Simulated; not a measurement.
# Zn$_{30}$CaS$_{32}$: geometry relaxation (part 1 of 2)

System: Zn$_{30}$CaS$_{32}$ (defect cell, 63 atoms in the cell).
Method: DFT, PBEsol, PAW, plane waves.

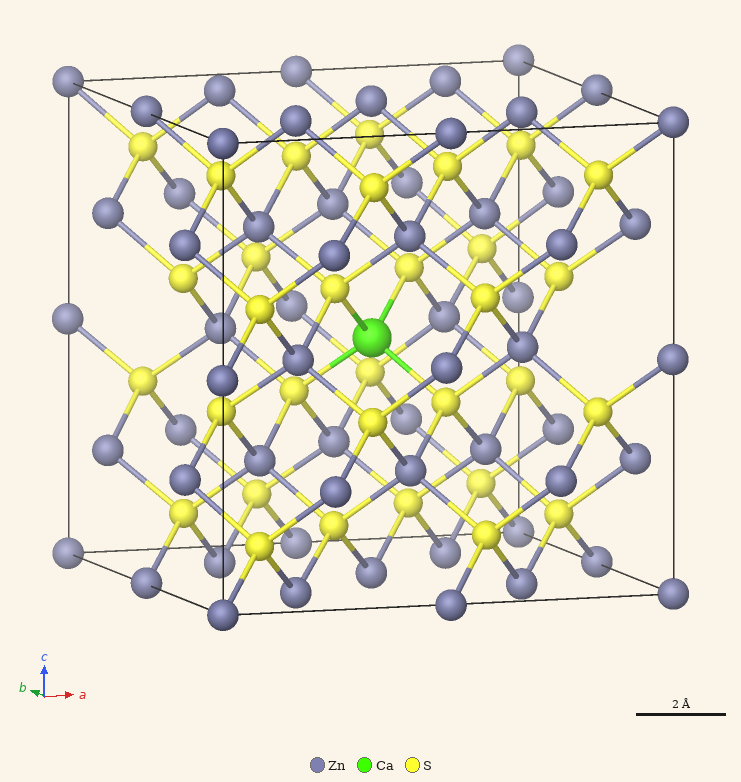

Figure 1. The starting structure (ball-and-stick view of the cell of the calculation, seen at an oblique angle).

Summary

| quantity | value |
| --- | --- |
| outcome | converged |
| electrons treated | 562 |
| free energy | −128587.3332 eV |
| Fermi energy | 5.825 eV |
| largest force (length of the vector) at the end | 0.015 eV/Å |
| hardware | 1 × NVIDIA H100 80GB HBM3, 4 threads of AMD EPYC, 65 GiB of memory available, shared host |
| wall time | 28 s (CPU time 16 s) |
| peak memory | 1.4 GiB |

Remarks

The k-point mesh is coarse for a cell of this size, so the results may not be converged.

The input
```yaml
crystal:
  lattice:
    - [10.712536, 0.000000, 0.000000]
    - [0.000000, 10.712536, 0.000000]
    - [0.000000, 0.000000, 10.712536]
  atoms:
    - { symbol: Zn, position: [0.998886, 0.999334, 0.000146] }
    - { symbol: Zn, position: [0.998090, 0.000291, 0.497118] }
    - { symbol: Zn, position: [0.000110, 0.496848, 0.002888] }
    - { symbol: Zn, position: [0.503737, 0.994794, 0.999322] }
    - { symbol: Zn, position: [0.495578, 0.999781, 0.501869] }
    - { symbol: Zn, position: [0.501018, 0.501683, 0.001493] }
    - { symbol: Zn, position: [0.247496, 0.252390, 0.003564] }
    - { symbol: Zn, position: [0.251248, 0.248017, 0.496688] }
    - { symbol: Zn, position: [0.248900, 0.748252, 0.002152] }
    - { symbol: Zn, position: [0.250891, 0.748690, 0.498334] }
    - { symbol: Zn, position: [0.748706, 0.251128, 0.999595] }
    - { symbol: Zn, position: [0.750717, 0.251219, 0.501492] }
    - { symbol: Zn, position: [0.750487, 0.749100, 0.999674] }
    - { symbol: Zn, position: [0.748796, 0.751606, 0.500046] }
    - { symbol: Zn, position: [0.249486, 0.000654, 0.249999] }
    - { symbol: Zn, position: [0.247200, 0.002378, 0.750853] }
    - { symbol: Zn, position: [0.253391, 0.501519, 0.250195] }
    - { symbol: Zn, position: [0.250003, 0.499269, 0.746500] }
    - { symbol: Zn, position: [0.749687, 0.999362, 0.250520] }
    - { symbol: Zn, position: [0.751498, 0.000147, 0.751618] }
    - { symbol: Zn, position: [0.754267, 0.499946, 0.252141] }
    - { symbol: Zn, position: [0.751699, 0.499588, 0.751856] }
    - { symbol: Zn, position: [0.000924, 0.250238, 0.253877] }
    - { symbol: Zn, position: [0.000500, 0.249773, 0.751186] }
    - { symbol: Zn, position: [0.002285, 0.752476, 0.250445] }
    - { symbol: Zn, position: [0.002352, 0.752123, 0.753247] }
    - { symbol: Zn, position: [0.501449, 0.249423, 0.250887] }
    - { symbol: Zn, position: [0.499713, 0.249630, 0.748062] }
    - { symbol: Zn, position: [0.501555, 0.744687, 0.247588] }
    - { symbol: Zn, position: [0.501087, 0.750683, 0.750351] }
    - { symbol: Ca, position: [0.502605, 0.501445, 0.499494] }
    - { symbol: S, position: [0.122534, 0.122485, 0.124275] }
    - { symbol: S, position: [0.124214, 0.125247, 0.626153] }
    - { symbol: S, position: [0.125745, 0.622674, 0.128566] }
    - { symbol: S, position: [0.126550, 0.627478, 0.625891] }
    - { symbol: S, position: [0.626422, 0.122862, 0.125384] }
    - { symbol: S, position: [0.624254, 0.124295, 0.628068] }
    - { symbol: S, position: [0.625564, 0.625512, 0.127540] }
    - { symbol: S, position: [0.627471, 0.624882, 0.626513] }
    - { symbol: S, position: [0.373139, 0.372237, 0.124189] }
    - { symbol: S, position: [0.376378, 0.374660, 0.626097] }
    - { symbol: S, position: [0.375539, 0.876737, 0.124813] }
    - { symbol: S, position: [0.373405, 0.875793, 0.627477] }
    - { symbol: S, position: [0.873608, 0.374589, 0.126175] }
    - { symbol: S, position: [0.873406, 0.373576, 0.629597] }
    - { symbol: S, position: [0.873169, 0.876429, 0.124808] }
    - { symbol: S, position: [0.874339, 0.872636, 0.622961] }
    - { symbol: S, position: [0.376145, 0.129113, 0.375076] }
    - { symbol: S, position: [0.377730, 0.124914, 0.873013] }
    - { symbol: S, position: [0.373362, 0.628755, 0.376144] }
    - { symbol: S, position: [0.376688, 0.624743, 0.874115] }
    - { symbol: S, position: [0.875013, 0.126455, 0.375074] }
    - { symbol: S, position: [0.875605, 0.123374, 0.877381] }
    - { symbol: S, position: [0.874832, 0.625943, 0.375333] }
    - { symbol: S, position: [0.875812, 0.624842, 0.874822] }
    - { symbol: S, position: [0.124291, 0.374907, 0.377051] }
    - { symbol: S, position: [0.124376, 0.378279, 0.876450] }
    - { symbol: S, position: [0.122564, 0.877266, 0.375428] }
    - { symbol: S, position: [0.122178, 0.875336, 0.872737] }
    - { symbol: S, position: [0.622391, 0.373659, 0.374476] }
    - { symbol: S, position: [0.626555, 0.375074, 0.874102] }
    - { symbol: S, position: [0.626542, 0.874123, 0.372106] }
    - { symbol: S, position: [0.625881, 0.876388, 0.876095] }
  symmetry: { detect: false }
kpoints:
  mp_grid: { grid: [1, 1, 1], shift: [0.25, 0.25, 0.25] }
hamiltonian:
  xc: pbesol
scf:
  occupations: { method: fermi_dirac, width: 0.01 }
relax:
  f_tol: 0.03
  max_steps: 80
  escape_saddle: false
  adjacent_minimum: "off"
output:
  forces: true
  eigenvalues: true
  populations: true
```

Launched with:
```bash
dft run in.yaml --threads 4 --pin off --max-ram 61750MiB --runs-dir r --events-out ev --progress --plain --backend cuda --devices 0, --max-vram 37GiB
```

Log
```
Pseudopotentials: kind: paw
Functional definition: PBEsol
  exchange = pbesol_x
  correlation = pbesol_c
Crystal: 63 atoms, lattice volume = 1229.354 Å³
Basis set: ecut = 420 eV, 23871 PW (Γ), exchange–correlation on 144×144×144 points (8 copies of the dense FFT grid, shifted against one another)
Bands: 344, of which v1, the nominal top of the filled ones, is band 281 counted from 1 (280 counted from 0)
Symmetry: 1 space group operations
k-points: 1
Non-local potential: Zn, projectors of the file, l = 0: 2, l = 1: 2, l = 2: 3, l = 3: 1
Non-local potential: Ca, projectors of the file, l = 0: 3, l = 1: 2, l = 2: 2
Non-local potential: S, projectors of the file, l = 0: 2, l = 1: 2, l = 2: 2
PAW form: soft (Blöchl's): semilocal exchange-correlation on the pseudo side does not see the compensation charge
PAW frozen core: Zn, regenerated for the run's functional, and the local potential with it (the file was generated under x = pbe(κ = 0.804, μ = 0.2195149727645171), c = pbe(β = 0.06672455060314922))
PAW frozen core: Ca, regenerated for the run's functional, and the local potential with it (the file was generated under x = pbe(κ = 0.804, μ = 0.2195149727645171), c = pbe(β = 0.06672455060314922))
PAW frozen core: S, regenerated for the run's functional, and the local potential with it (the file was generated under x = pbe(κ = 0.804, μ = 0.2195149727645171), c = pbe(β = 0.06672455060314922))
PAW one-centre angular grid: Zn, 590 points (default); XC on 64 Gauss nodes
PAW one-centre angular grid: Ca, 110 points (default); XC on 64 Gauss nodes
PAW one-centre angular grid: S, 110 points (default); XC on 64 Gauss nodes
Initial density: superposition of atomic densities (neutral atoms: chi_scale 0, normalization atom), corrected by the library's trained network
Initial wavefunctions: pseudopotential atomic-orbital guess
Functional: x = pbesol(κ = 0.804, μ = 0.12345679012345678), c = pbesol(β = 0.046)
SCF iter   1: F=—  HF=-128585.734113 eV  |F-HF|=—  |Δ(HF+E_count)|=         —  Δρ=9.13e-3  dr2=2.86e0  ethr=1.77e-3  ⟨swp⟩=6.0  Hψ=1444  notcnv=0  defer=26
preconditioner: auto → LDOS  [metal: Δε(μ)=0.017 eV  Ē_g=10.667 eV  σ=0.010 eV  W_gap=0.40  n_scr=256 (ndim 8)  ℏωp=25.1 eV  f_vac=0.026  D(μ)=83.82/eV (n_scr^D=894)  β→1.0]
SCF iter   2: F=—  HF=-128585.632972 eV  |F-HF|=—  |Δ(HF+E_count)|=   1.01e-1  Δρ=9.73e-3  dr2=1.99e0  ethr=5.09e-4  ⟨swp⟩=2.0  Hψ=647  notcnv=0  defer=57
SCF iter   3: F=—  HF=-128585.480332 eV  |F-HF|=—  |Δ(HF+E_count)|=   1.53e-1  Δρ=6.35e-3  dr2=1.64e0  ethr=3.54e-4  ⟨swp⟩=2.0  Hψ=538  notcnv=0  defer=57
SCF iter   4: F=—  HF=-128585.434240 eV  |F-HF|=—  |Δ(HF+E_count)|=   4.61e-2  Δρ=5.75e-3  dr2=1.41e0  ethr=2.92e-4  ⟨swp⟩=2.0  Hψ=290  notcnv=0  defer=57
SCF iter   5: F=—  HF=-128585.376199 eV  |F-HF|=—  |Δ(HF+E_count)|=   5.80e-2  Δρ=9.15e-3  dr2=3.52e0  ethr=2.50e-4  ⟨swp⟩=1.0  Hψ=396  notcnv=0  defer=57  recentre
SCF iter   6: F=—  HF=-128585.370732 eV  |F-HF|=—  |Δ(HF+E_count)|=   5.47e-3  Δρ=4.60e-3  dr2=8.93e-1  ethr=2.50e-4  ⟨swp⟩=1.0  Hψ=287  notcnv=0  defer=57
SCF iter   7: F=—  HF=-128585.438242 eV  |F-HF|=—  |Δ(HF+E_count)|=   6.75e-2  Δρ=1.43e-2  dr2=8.93e0  ethr=1.59e-4  ⟨swp⟩=2.0  Hψ=295  notcnv=0  defer=57  recentre
SCF iter   8: F=—  HF=-128585.337129 eV  |F-HF|=—  |Δ(HF+E_count)|=   1.01e-1  Δρ=1.25e-2  dr2=6.63e0  ethr=1.59e-4  ⟨swp⟩=2.0  Hψ=397  notcnv=0  defer=57
SCF iter   9: F=—  HF=-128585.322368 eV  |F-HF|=—  |Δ(HF+E_count)|=   1.48e-2  Δρ=1.24e-2  dr2=6.48e0  ethr=1.59e-4  ⟨swp⟩=1.0  Hψ=287  notcnv=0  defer=57
SCF iter  10: F=—  HF=-128585.276511 eV  |F-HF|=—  |Δ(HF+E_count)|=   4.59e-2  Δρ=5.08e-3  dr2=1.07e0  ethr=1.59e-4  ⟨swp⟩=1.0  Hψ=287  notcnv=0  defer=57
SCF iter  11: F=—  HF=-128585.256865 eV  |F-HF|=—  |Δ(HF+E_count)|=   1.96e-2  Δρ=2.41e-3  dr2=2.48e-1  ethr=1.59e-4  ⟨swp⟩=1.0  Hψ=287  notcnv=0  defer=57
SCF iter  12: F=—  HF=-128585.253963 eV  |F-HF|=—  |Δ(HF+E_count)|=   2.90e-3  Δρ=7.59e-4  dr2=2.12e-2  ethr=4.41e-5  ⟨swp⟩=1.0  Hψ=287  notcnv=0  defer=57
SCF iter  13: F=—  HF=-128585.255008 eV  |F-HF|=—  |Δ(HF+E_count)|=   1.04e-3  Δρ=5.76e-4  dr2=1.23e-2  ethr=3.77e-6  ⟨swp⟩=2.0  Hψ=361  notcnv=0  defer=57
SCF iter  14: F=—  HF=-128585.254472 eV  |F-HF|=—  |Δ(HF+E_count)|=   5.37e-4  Δρ=2.87e-4  dr2=2.69e-3  ethr=2.18e-6  ⟨swp⟩=1.0  Hψ=287  notcnv=0  defer=57
SCF iter  15: F=—  HF=-128585.254225 eV  |F-HF|=—  |Δ(HF+E_count)|=   2.47e-4  Δρ=1.74e-4  dr2=1.01e-3  ethr=4.78e-7  ⟨swp⟩=2.0  Hψ=290  notcnv=0  defer=57
SCF iter  16: F=—  HF=-128585.254129 eV  |F-HF|=—  |Δ(HF+E_count)|=   9.53e-5  Δρ=1.46e-4  dr2=6.35e-4  ethr=1.81e-7  ⟨swp⟩=3.0  Hψ=534  notcnv=0  defer=57
SCF iter  17: F=—  HF=-128585.254085 eV  |F-HF|=—  |Δ(HF+E_count)|=   4.44e-5  Δρ=1.06e-4  dr2=3.68e-4  ethr=1.13e-7  ⟨swp⟩=3.0  Hψ=536  notcnv=0  defer=57
SCF iter  18: F=—  HF=-128585.254061 eV  |F-HF|=—  |Δ(HF+E_count)|=   2.41e-5  Δρ=7.65e-5  dr2=2.13e-4  ethr=6.54e-8  ⟨swp⟩=1.0  Hψ=287  notcnv=0  defer=57
SCF iter  19: F=—  HF=-128585.254052 eV  |F-HF|=—  |Δ(HF+E_count)|=   9.29e-6  Δρ=4.49e-5  dr2=5.68e-5  ethr=3.78e-8  ⟨swp⟩=2.0  Hψ=288  notcnv=0  defer=57
SCF iter  20: F=—  HF=-128585.254048 eV  |F-HF|=—  |Δ(HF+E_count)|=   3.48e-6  Δρ=3.34e-5  dr2=3.56e-5  ethr=1.01e-8  ⟨swp⟩=1.0  Hψ=287  notcnv=0  defer=57
relax step   1: F+E_penalty+E_count = -128585.25403402 eV  Δ(F+E_penalty+E_count) = +0.000e0 eV  max|allowed force component| = 2.258e0 eV/Å  Δτ_max = 0.0000 Å  (22 SCF iters, dr2 threshold 2.25e-5 eV, accepted)
Initial density: handed on by an earlier stage of this run
Initial wavefunctions: those handed on with the density
preconditioner: auto → LDOS  [metal: Δε(μ)=0.007 eV  Ē_g=10.728 eV  σ=0.010 eV  W_gap=0.18  n_scr=256 (ndim 8)  ℏωp=25.1 eV  f_vac=0.017  D(μ)=96.84/eV (n_scr^D=1140)  β→1.0]
relax step   2: F+E_penalty+E_count = -128587.00713859 eV  Δ(F+E_penalty+E_count) = -1.753e0 eV  max|allowed force component| = 6.448e-1 eV/Å  Δτ_max = 0.1958 Å  (12 SCF iters, dr2 threshold 1.00e-4 eV, accepted)
preconditioner: auto → LDOS  [metal: Δε(μ)=0.004 eV  Ē_g=10.704 eV  σ=0.010 eV  W_gap=0.10  n_scr=256 (ndim 8)  ℏωp=25.1 eV  f_vac=0.016  D(μ)=98.90/eV (n_scr^D=1188)  β→1.0]
relax step   3: F+E_penalty+E_count = -128587.25578823 eV  Δ(F+E_penalty+E_count) = -2.486e-1 eV  max|allowed force component| = 3.856e-1 eV/Å  Δτ_max = 0.2000 Å  (11 SCF iters, dr2 threshold 2.60e-5 eV, accepted)
preconditioner: auto → LDOS  [metal: Δε(μ)=0.001 eV  Ē_g=10.714 eV  σ=0.010 eV  W_gap=0.02  n_scr=256 (ndim 8)  ℏωp=25.1 eV  f_vac=0.016  D(μ)=99.96/eV (n_scr^D=1188)  β→1.0]
relax step   4: F+E_penalty+E_count = -128587.32756564 eV  Δ(F+E_penalty+E_count) = -7.178e-2 eV  max|allowed force component| = 7.636e-2 eV/Å  Δτ_max = 0.0590 Å  (13 SCF iters, dr2 threshold 1.21e-5 eV, accepted)
preconditioner: auto → LDOS  [metal: Δε(μ)=0.002 eV  Ē_g=10.711 eV  σ=0.010 eV  W_gap=0.05  n_scr=256 (ndim 8)  ℏωp=25.1 eV  f_vac=0.016  D(μ)=99.71/eV (n_scr^D=1188)  β→1.0]
SCF iter  17: F=-128587.328442 eV  HF=-128587.328442 eV  |F-HF|=3.89e-8  |Δ(HF+E_count)|=   1.83e-8  Δρ=1.11e-6  dr2=4.42e-8  ethr=1.78e-11  ⟨swp⟩=10.0  Hψ=1468  notcnv=0
SCF 5 converged in 17 iterations: F = -128587.328442 eV  dr2 = 4.42e-8
  greatest PAW one-centre occupation: 0.996 electrons in one spin orbital (limit 2), on the Ca atom at site 30 (counted from 0), in its partial waves of l = 0
relax step   5: F+E_penalty+E_count = -128587.32844243 eV  Δ(F+E_penalty+E_count) = -8.768e-4 eV  max|allowed force component| = 1.009e-1 eV/Å  Δτ_max = 0.0504 Å  (17 SCF iters, accepted)
SCF iter   1: F=—  HF=-128587.331199 eV  |F-HF|=—  |Δ(HF+E_count)|=         —  Δρ=9.70e-4  dr2=6.33e-3  ethr=1.29e-5  ⟨swp⟩=4.0  Hψ=743  notcnv=0  defer=57
preconditioner: auto → LDOS  [metal: Δε(μ)=0.003 eV  Ē_g=10.703 eV  σ=0.010 eV  W_gap=0.07  n_scr=256 (ndim 8)  ℏωp=25.1 eV  f_vac=0.016  D(μ)=99.48/eV (n_scr^D=1188)  β→1.0]
SCF iter   2: F=—  HF=-128587.330368 eV  |F-HF|=—  |Δ(HF+E_count)|=   8.31e-4  Δρ=3.83e-4  dr2=2.32e-3  ethr=1.13e-6  ⟨swp⟩=2.0  Hψ=683  notcnv=0  defer=57
SCF iter   3: F=—  HF=-128587.329959 eV  |F-HF|=—  |Δ(HF+E_count)|=   4.09e-4  Δρ=1.44e-4  dr2=6.04e-4  ethr=4.14e-7  ⟨swp⟩=2.0  Hψ=569  notcnv=0  defer=57
SCF iter   4: F=—  HF=-128587.329565 eV  |F-HF|=—  |Δ(HF+E_count)|=   3.94e-4  Δρ=9.04e-5  dr2=3.03e-4  ethr=1.07e-7  ⟨swp⟩=2.0  Hψ=566  notcnv=0  defer=57
SCF iter   5: F=—  HF=-128587.329541 eV  |F-HF|=—  |Δ(HF+E_count)|=   2.39e-5  Δρ=7.52e-5  dr2=1.91e-4  ethr=5.39e-8  ⟨swp⟩=3.0  Hψ=534  notcnv=0  defer=57
SCF iter   6: F=—  HF=-128587.329515 eV  |F-HF|=—  |Δ(HF+E_count)|=   2.54e-5  Δρ=4.48e-5  dr2=6.26e-5  ethr=3.40e-8  ⟨swp⟩=2.0  Hψ=401  notcnv=0  defer=57
SCF iter   7: F=—  HF=-128587.333252 eV  |F-HF|=—  |Δ(HF+E_count)|=   3.74e-3  Δρ=2.77e-5  dr2=2.46e-5  ethr=1.11e-8  ⟨swp⟩=2.0  Hψ=566  notcnv=0  defer=57
SCF iter   8: F=—  HF=-128587.333251 eV  |F-HF|=—  |Δ(HF+E_count)|=   9.23e-7  Δρ=2.11e-5  dr2=1.61e-5  ethr=4.38e-9  ⟨swp⟩=1.0  Hψ=287  notcnv=0  defer=57
SCF iter   9: F=—  HF=-128587.333249 eV  |F-HF|=—  |Δ(HF+E_count)|=   1.33e-6  Δρ=1.45e-5  dr2=8.19e-6  ethr=2.86e-9  ⟨swp⟩=1.0  Hψ=287  notcnv=0  defer=57
SCF iter  10: F=—  HF=-128587.333249 eV  |F-HF|=—  |Δ(HF+E_count)|=   6.64e-7  Δρ=9.95e-6  dr2=3.53e-6  ethr=1.46e-9  ⟨swp⟩=2.0  Hψ=403  notcnv=0  defer=57
SCF iter  11: F=—  HF=-128587.333248 eV  |F-HF|=—  |Δ(HF+E_count)|=   2.43e-7  Δρ=7.63e-6  dr2=2.07e-6  ethr=6.28e-10  ⟨swp⟩=2.0  Hψ=455  notcnv=0  defer=57
SCF iter  12: F=—  HF=-128587.333248 eV  |F-HF|=—  |Δ(HF+E_count)|=   2.06e-7  Δρ=5.34e-6  dr2=1.07e-6  ethr=3.68e-10  ⟨swp⟩=1.0  Hψ=287  notcnv=0  defer=57
SCF iter  13: F=—  HF=-128587.333248 eV  |F-HF|=—  |Δ(HF+E_count)|=   1.55e-7  Δρ=2.86e-6  dr2=2.69e-7  ethr=1.90e-10  ⟨swp⟩=2.0  Hψ=568  notcnv=0  defer=57
SCF iter  14: F=—  HF=-128587.333248 eV  |F-HF|=—  |Δ(HF+E_count)|=   2.81e-8  Δρ=2.18e-6  dr2=1.13e-7  ethr=4.79e-11  ⟨swp⟩=2.0  Hψ=568  notcnv=0  defer=57
SCF iter  15: F=-128587.333248 eV  HF=-128587.333248 eV  |F-HF|=5.61e-8  |Δ(HF+E_count)|=   1.34e-8  Δρ=1.29e-6  dr2=6.15e-8  ethr=1.78e-11  ⟨swp⟩=10.0  Hψ=1408  notcnv=0
SCF 6 converged in 15 iterations: F = -128587.333248 eV  dr2 = 6.15e-8
relax step   6: F+E_penalty+E_count = -128587.33324797 eV  Δ(F+E_penalty+E_count) = -4.806e-3 eV  max|allowed force component| = 1.002e-2 eV/Å  Δτ_max = 0.0338 Å  (15 SCF iters, accepted)
```

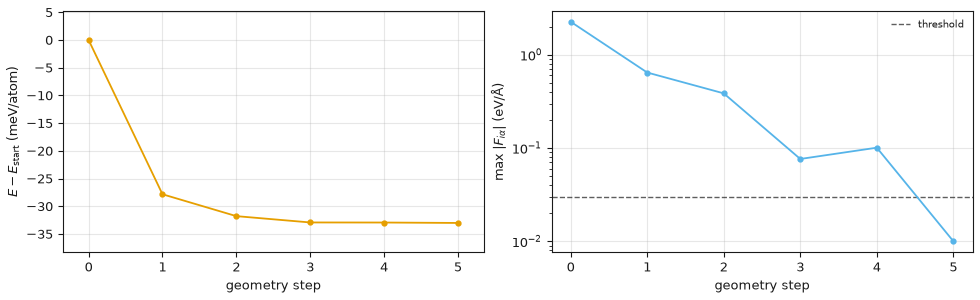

Figure 2. Progress of the relaxation, step by step (the first geometry is step 0 here and step 1 in the log).
